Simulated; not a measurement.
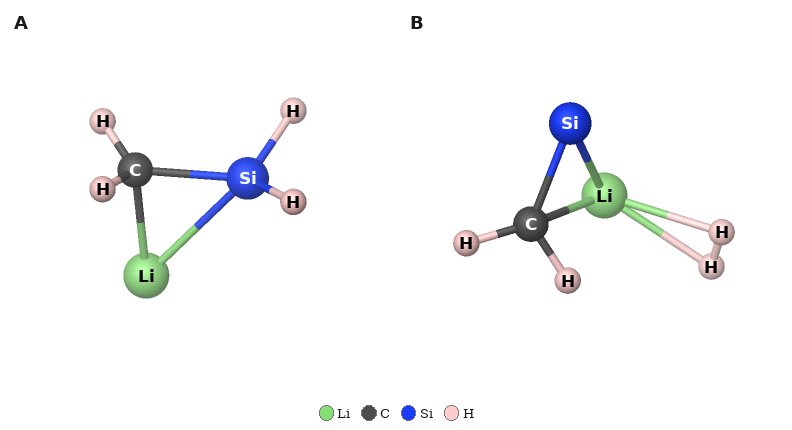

2 stationary structures of one formula. Charge 0, doublet. Geometries: PBE0-D4/def2-TZVP. Electronic energies: PBE0-D4/def2-TZVP, without zero-point energy. No frequency run is at hand to confirm each as a minimum. Each is one conformer, not always the lowest.

Question: Rank them by energy, lowest first.

Answer: A is lowest (Cs); B lies 27.1 kcal/mol above it (C1).

Cost: of two timed runs behind this (inputs of 7 atoms), the shorter took 29 s of wall time and the longer 31 s, on 2 threads of Arm Neoverse V1. The hosts were shared, and the program was a development build.
